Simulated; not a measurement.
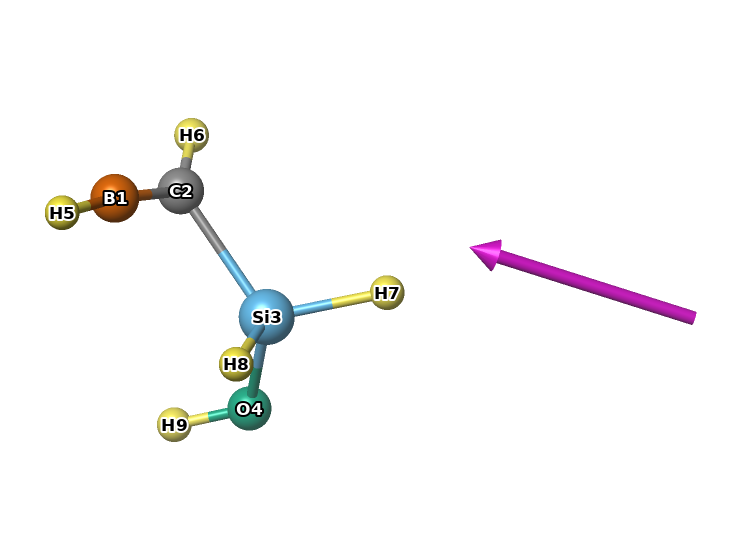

The arrow beside the molecule shows the direction of the dipole moment, from the negative to the positive end (its length means nothing). Computed geometry: PBE0-D4/def2-TZVP optimisation. No frequency run is at hand to confirm it as a minimum. Properties computed with RKS PBE0-D4/def2-TZVP.

Estimate the dipole moment.

Answer. 1.98 D; it points from the side of H7 to the side of H5 (the outermost atoms at the two ends).

The PBE0-D4/def2-TZVP relaxation behind this (9 atoms in its input) took 53 s of wall time on 2 threads of Arm Neoverse V1. The host was shared, and the program was a development build.
